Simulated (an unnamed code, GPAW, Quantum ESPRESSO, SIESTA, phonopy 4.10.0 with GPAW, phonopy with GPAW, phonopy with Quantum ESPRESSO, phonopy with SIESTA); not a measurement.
# BeH2 (Fm-3m): phonons from several programs, part 3 of 3

Wanted: supercells of BeH2 (Fm-3m) of one size, with several sources of forces.

Quantum ESPRESSO 7.5; DFT LDA, plane waves, GBRV ultrasoft pseudopotentials (first level; the others are named where they enter).

So far, highest frequency (cm⁻¹): step 8 (from forces to phonons, GPAW LDA (own cell)) 1431; step 11 (force constants by phonopy, SIESTA LDA SZ) 2376.

The structure was built from a prototype and need not be the compound's stable phase.

## Step 14: Force constants by phonopy, GPAW LDA dzp (continued)

Level of this step: DFT LDA, scalar-relativistic, numerical atomic orbitals (dzp), GPAW PAW setups (phonopy 4.10.0 with GPAW).

No LO-TO term; unit eigenvectors of the mass-weighted matrix. Modes at Γ, with each element's share of the kinetic energy:

```csv
mode,frequency (cm⁻¹),symmetry,Be %,H %
1,0.0,T1u,82,18
2,0.0,T1u,82,18
3,0.0,T1u,82,18
4,212.4,T1u,18,82
5,212.4,T1u,18,82
6,212.4,T1u,18,82
7,1330.6,T2g,0,100
8,1330.6,T2g,0,100
9,1330.6,T2g,0,100
```

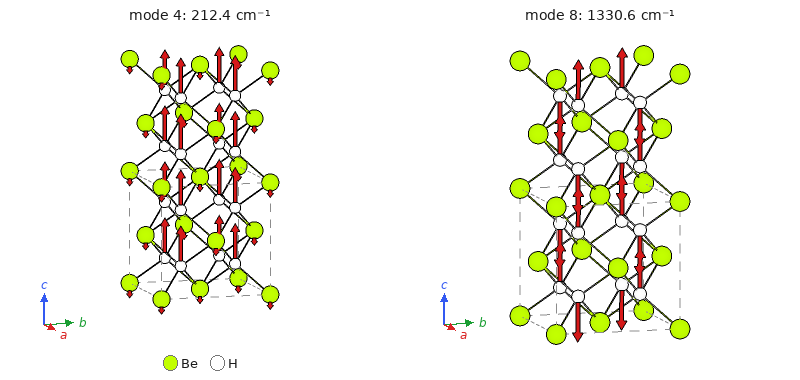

Displacement patterns of modes 4 and 8 at Γ; arrows are exaggerated. 1×1×2 conventional cells are drawn. Some periodic images of atoms are drawn too.

Frequencies (cm⁻¹) at each irreducible wavevector; negative means imaginary. Frequencies by wavevector:

```csv
q (fractions),star,mode 1,mode 2,mode 3,mode 4,mode 5,mode 6,mode 7,mode 8,mode 9
0 0 0,1,0,0,0,212.4,212.4,212.4,1331,1331,1331
-0.5 0 0,4,-49.54,-49.54,85.87,910.5,995.4,1097,1097,1123,1123
-0.5 -0.5 0,3,-1398,-463.2,-463.2,-270.5,-270.5,405.1,1395,1395,1436
```

The thermal lines of the log leave the imaginary modes out and are not taken as results.

The highest mode goes from 1418 cm⁻¹ in the first level to 1498 cm⁻¹ in the same cell.

## Step 15: The two compared: Quantum ESPRESSO LDA GBRV ultrasoft 45 (own cell) and GPAW LDA dzp

Modes are paired by rank here, not by symmetry.

Numbers from this step:

* root-mean-square difference: 122.7 cm⁻¹
* largest difference: 259.7 cm⁻¹
* root-mean-square difference on the path: 92.6 cm⁻¹
* largest difference on the path: 441.2 cm⁻¹

The 12 of 24 modes that differ most. Frequencies side by side:

```csv
q (reciprocal lattice),mode,Quantum ESPRESSO LDA GBRV ultrasoft 45 (own cell) (cm⁻¹),GPAW LDA dzp (cm⁻¹)
0 0 0,4,472.1,212.4
0 0 0,5,472.1,212.4
0 0 0,6,472.1,212.4
0 0 0,7,1219,1331
0 0 0,8,1219,1331
0 0 0,9,1219,1331
-0.5 0 0,1,59.19,-49.54
-0.5 0 0,2,59.19,-49.54
-0.5 0 0,3,230.3,85.87
-0.5 0 0,4,801,910.5
-0.5 -0.5 0,1,-1503,-1398
-0.5 -0.5 0,7,1310,1395
```

Lines: Quantum ESPRESSO LDA GBRV ultrasoft 45 (own cell). Phonon branches along the path, in cm⁻¹:

```csv
point,branch 1,branch 2,branch 3,branch 4,branch 5,branch 6,branch 7,branch 8,branch 9
Γ,0,0,0,472,472,472,1219,1219,1219
X,-1503,-431,-431,-215,-215,459,1310,1310,1371
U,-1245,-298,-166,61,159,378,1241,1290,1404
K,-1245,-298,-166,61,159,378,1241,1290,1404
Γ,0,0,0,472,472,472,1219,1219,1219
L,59,59,230,801,928,1034,1034,1045,1045
W,-1058,-1022,-204,282,282,951,951,1378,1404
X,-1503,-431,-431,-215,-215,459,1310,1310,1371
```

The same for GPAW LDA dzp:

```csv
point,branch 1,branch 2,branch 3,branch 4,branch 5,branch 6,branch 7,branch 8,branch 9
Γ,0,0,0,212,212,212,1331,1331,1331
X,-1398,-463,-463,-270,-270,405,1395,1395,1436
U,-1154,-216,-166,-153,291,328,1315,1362,1475
K,-1154,-216,-166,-153,291,328,1315,1362,1475
Γ,0,0,0,212,212,212,1331,1331,1331
L,-50,-50,86,910,995,1096,1096,1123,1123
W,-989,-945,-249,224,224,1006,1006,1452,1480
X,-1398,-463,-463,-270,-270,405,1395,1395,1436
```

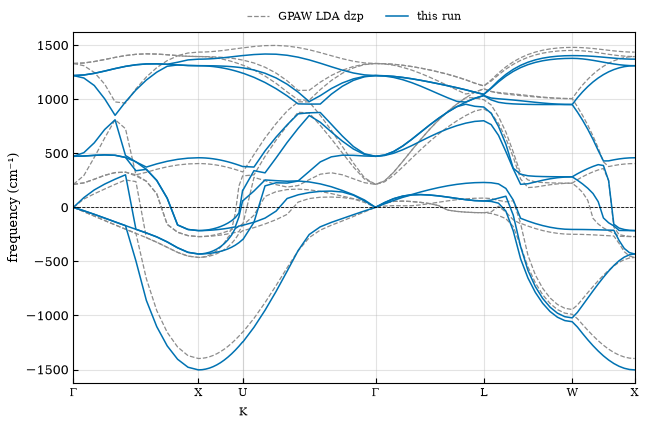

Phonon branches along the path; dashed: GPAW LDA dzp.

Differences on the mesh leave out the acoustic modes at Γ and count each listed wavevector once.

The largest difference on the solved modes is 259.7 cm⁻¹, 18 % of the first level's highest frequency, between 472 and 212 cm⁻¹ as paired by rank; along the path, away from Γ and branch by branch, the interpolated bands part by up to 441 cm⁻¹.

## Step 16: All levels side by side

Results are set side by side.

No LO-TO term in any row. Ladder, by row:

```csv
level,volume (Å³/atom),highest (cm⁻¹),mean of the real modes (cm⁻¹),"deepest imaginary point, path included (cm⁻¹; 0: none)",zero-point energy (eV/cell),supercell
Quantum ESPRESSO LDA GBRV ultrasoft 45 (own cell),4.974,1418,792,-1503,–,2x2x2
GPAW LDA 650 (own cell),5.019,1431,795.2,-1469,–,2x2x2
SIESTA LDA SZ,4.974,2376,1243,-2732,–,2x2x2
GPAW LDA dzp,4.974,1498,857.8,-1398,–,2x2x2
```

The highest mode spans 1418.3 to 2375.7 cm⁻¹ over the rows.

## Step 17: What came out

```json
{
  "space group after relaxation": "Fm-3m",
  "highest optical zone-centre mode (no LO-TO term) (first level)": "1219 cm⁻¹",
  "lowest mode on the q mesh (acoustic ones at the zone centre apart) (first level)": "-1503 cm⁻¹",
  "highest frequency, Quantum ESPRESSO LDA GBRV ultrasoft 45 (own cell)": "1418 cm⁻¹",
  "highest frequency, GPAW LDA 650 (own cell)": "1431 cm⁻¹",
  "highest frequency, SIESTA LDA SZ": "2376 cm⁻¹",
  "highest frequency, GPAW LDA dzp": "1498 cm⁻¹"
}
```

In the first level's cell, GPAW LDA dzp misses Quantum ESPRESSO LDA GBRV ultrasoft 45 by 8.7 %, and SIESTA LDA SZ, the farthest, misses it by 46 % of its highest frequency (root mean square). Each in its own relaxed cell, GPAW LDA 650 misses Quantum ESPRESSO LDA GBRV ultrasoft 45 by 4.5 % of its highest frequency (root mean square). With Quantum ESPRESSO LDA, BeH2 is unstable, with a mode at 1503i cm⁻¹, and its spectrum reaches 1418 cm⁻¹. Of the further levels GPAW LDA 650 (own cell) and GPAW LDA dzp stand closest, 8.3 % apart by the same measure. Imaginary modes count as negative numbers here; near zero a small change of the force constants moves a frequency far, so these shares overstate differences in soft modes and another measure could rank the levels otherwise. The levels ran on unlike k meshes (7×7×7 and 8×8×8), which enters the differences in a metal. Where modes are paired by rank, a crossing of modes can hide larger changes than these shares show. These are harmonic frequencies at zero temperature: anharmonic shifts and linewidths and thermal expansion are left out. In a metal the frequencies hang on the k mesh and the smearing, most of all near Kohn anomalies. The unnamed code's run uses PAW files made for PBE under another functional. The q mesh stands for a supercell only 5.5 Å across, so branches between the solved wavevectors are rough. The structure is a hypothetical one, built on a prototype. The electrons are smeared by 0.1 eV in the forces, which acts like an electron temperature; in a metal or semimetal, modes can move by several per cent with it and with the k mesh.

Wall times in the study that this comes from, which may hold more runs than are used here (LDA, BeH2), on shared hosts:

| program | run | atoms | k-mesh | cutoff | basis | supercell | hardware | wall time |
| --- | --- | --- | --- | --- | --- | --- | --- | --- |
| unnamed code | SCF | 3 | 8×8×8 | 420 eV | – | – | 4 threads of Arm Neoverse V1 | 1.2 s |

[Host names and launcher messages were left out of these logs when they were recorded.]

[Logs are printed without paths, hosts, clocks, repeated set-up lines and the standing remarks that a program may print on its own settings, such as how far it seeks lower states.]

[Hosts, paths, dates, database ids (printed as entryN), source tags and the programs' standing remarks are cut or masked in the printed files.]
